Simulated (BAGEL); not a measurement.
# CHP (methylidynephosphane): HF/6-31G(d) (density fitting with qzvpp-jkfit, spherical functions)

Aim: the energy change on altering one bond length of CHP (methylidynephosphane) at HF/6-31G* (density fitting with qzvpp-jkfit, spherical functions), from 2 runs. 

Program for the calculation: BAGEL 1.2.2.

2 further runs of the same task are left out: 2 that didn't finish. Runs told in other sessions of the task aren't counted.

## 1. The molecule

CHP: 3 atoms, total charge 0, spin state singlet. As SMILES, `C#P`. Geometry: relaxed at GFN2-xTB.

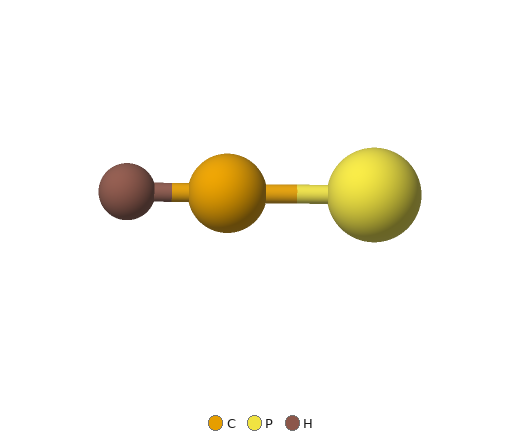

Viewed from a chosen angle; carbon amber, phosphorus yellow, hydrogen brown.

## 2. The energy at HF/6-31G(d) (density fitting with qzvpp-jkfit, spherical functions)

File calc.json:

```json
{ "bagel": [

{
  "title": "molecule",
  "basis": "6-31gs.json",
  "df_basis": "qzvpp-jkfit",
  "angstrom": true,
  "geometry": [
    { "atom": "C", "xyz": [   -0.137100,    0.059840,   -0.066440 ] },
    { "atom": "P", "xyz": [    1.149220,   -0.512680,    0.574210 ] },
    { "atom": "H", "xyz": [   -1.012120,    0.452840,   -0.507770 ] }
  ]
},
{
  "title": "hf"
},
{
  "title": "print",
  "file": "orbitals.molden",
  "orbitals": true
}

]}
```

The basis set 6-31G* is read from a file made from the Basis Set Exchange's data (not shown).

The run is started by

```console
BAGEL_NUM_THREADS=1 BAGEL calc.json > calc.out
```

The log of the run:

```text
* using 1 threads per process

  ===============================================================
  ===============================================================

  *** Geometry ***

  { "atom" : "C", "xyz" : [     -0.259081,      0.113081,     -0.125553 ] },
  { "atom" : "P", "xyz" : [      2.171711,     -0.968825,      1.085100 ] },
  { "atom" : "H", "xyz" : [     -1.912630,      0.855744,     -0.959546 ] },

  Number of auxiliary basis functions:      221

  Since a DF basis is specified, we compute 2- and 3-index integrals:
    o Being stored without compression. Storage requirement is 0.002 GB

  Number of basis functions:       34
  Number of electrons      :       22

    * METHOD: MOLECULE                             0.02

  *** RHF ***

  === Nuclear Repulsion ===
    36.8451916375

      * DIIS with orbital gradients will be used.

  === RHF iteration (6-31gs.json) ===
      0       -379.06369024          0.01837213           0.00
      1       -379.08465712          0.01350533           0.00
      2       -379.10164507          0.00286886           0.00
      3       -379.10273532          0.00052704           0.00
      4       -379.10277661          0.00006280           0.00
      5       -379.10277760          0.00001101           0.00
      6       -379.10277763          0.00000337           0.00
      7       -379.10277763          0.00000058           0.00
      8       -379.10277763          0.00000023           0.00
      9       -379.10277763          0.00000003           0.00
     10       -379.10277763          0.00000001           0.00
    * SCF iteration converged.

    * Permanent dipole moment:
           (    0.230655,    -0.104545,     0.117816) a.u.

    * METHOD: HF                                   0.04

    * METHOD: PRINT                                0.00

  ===============================================================
```

It took 0.22 s on 1 thread of AMD EPYC 9B45 (Zen 5), shared host.

## 3. The distorted shape, same level

File hf.json:

```json
{ "bagel": [

{
  "title": "molecule",
  "basis": "6-31gs.json",
  "df_basis": "qzvpp-jkfit",
  "angstrom": true,
  "geometry": [
    { "atom": "C", "xyz": [      -1.166173,       0.517863,      -0.578968 ] },
    { "atom": "P", "xyz": [       1.149220,      -0.512680,       0.574210 ] },
    { "atom": "H", "xyz": [      -2.041193,       0.910863,      -1.020298 ] }
  ]
},

{
  "title": "hf"
},

{
  "title": "print",
  "file": "orbitals.molden",
  "orbitals": true
}

]}
```

The basis set 6-31G* is read from a file made from the Basis Set Exchange's data (not shown).

The run is started by

```console
BAGEL_NUM_THREADS=1 BAGEL hf.json > hf.out
```

The log of the run:

```text
* using 1 threads per process

  ===============================================================
  ===============================================================

  *** Geometry ***

  { "atom" : "C", "xyz" : [     -2.203748,      0.978619,     -1.094091 ] },
  { "atom" : "P", "xyz" : [      2.171711,     -0.968825,      1.085100 ] },
  { "atom" : "H", "xyz" : [     -3.857296,      1.721282,     -1.928084 ] },

  Number of auxiliary basis functions:      221

  Since a DF basis is specified, we compute 2- and 3-index integrals:
    o Being stored without compression. Storage requirement is 0.002 GB

  Number of basis functions:       34
  Number of electrons      :       22

    * METHOD: MOLECULE                             0.02

  *** RHF ***

  === Nuclear Repulsion ===
    22.1785506262

      * DIIS with orbital gradients will be used.

  === RHF iteration (6-31gs.json) ===
      0       -378.63612829          0.02985476           0.00
      1       -377.92126519          0.08207359           0.00
      2       -378.73074564          0.00912835           0.00
      3       -378.74212671          0.00335455           0.00
      4       -378.74401402          0.00048435           0.00
      5       -378.74409755          0.00011165           0.00
      6       -378.74410219          0.00002492           0.00
      7       -378.74410243          0.00000693           0.00
      8       -378.74410246          0.00000556           0.00
      9       -378.74410248          0.00000499           0.00
     10       -378.74410253          0.00000507           0.00
     11       -378.74410252          0.00000495           0.00
     12       -378.74410253          0.00000447           0.00
     13       -378.74410255          0.00000269           0.00
     14       -378.74410256          0.00000185           0.00
     15       -378.74410256          0.00000080           0.00
     16       -378.74410256          0.00000028           0.00
     17       -378.74410256          0.00000024           0.00
     18       -378.74410256          0.00000024           0.00
     19       -378.74410256          0.00000011           0.00
     20       -378.74410256          0.00000009           0.00
     21       -378.74410256          0.00000007           0.00
     22       -378.74410256          0.00000004           0.00
     23       -378.74410256          0.00000001           0.00
     24       -378.74410256          0.00000000           0.00
    * SCF iteration converged.

    * Permanent dipole moment:
           (    1.479779,    -0.662016,     0.742292) a.u.

    * METHOD: HF                                   0.07

    * METHOD: PRINT                                0.00

  ===============================================================
```

Run time: 0.24 s. Hardware: 1 thread of AMD EPYC 9B45 (Zen 5), shared host.

## 4. Results

At HF/6-31G* (density fitting with qzvpp-jkfit, spherical functions):

```
                                                         quantity          value
                                        first shape: total energy  -379.10278 Eh
                                       first shape: dipole moment         0.71 D
                                         first shape: HOMO energy      -10.31 eV
                                         first shape: LUMO energy        2.45 eV
                                       first shape: HOMO–LUMO gap       12.76 eV
                                    distorted shape: total energy  -378.74410 Eh
                                   distorted shape: dipole moment         4.53 D
                                     distorted shape: HOMO energy       -7.12 eV
                                     distorted shape: LUMO energy       -1.10 eV
                                   distorted shape: HOMO–LUMO gap        6.02 eV
energy change with the C1–P2 bond stretched from 1.547 to 2.784 Å       9.760 eV
```

One bond (distorted shape) is far stretched, which a spin-restricted single reference describes badly; a broken-symmetry solution may lie lower. With the C1–P2 bond stretched from 1.547 to 2.784 Å the energy rises by 9.76 eV (942 kJ/mol). The first shape isn't relaxed at this level, so the change isn't measured from a minimum. A restricted reference can't describe the breaking bond well at this length.
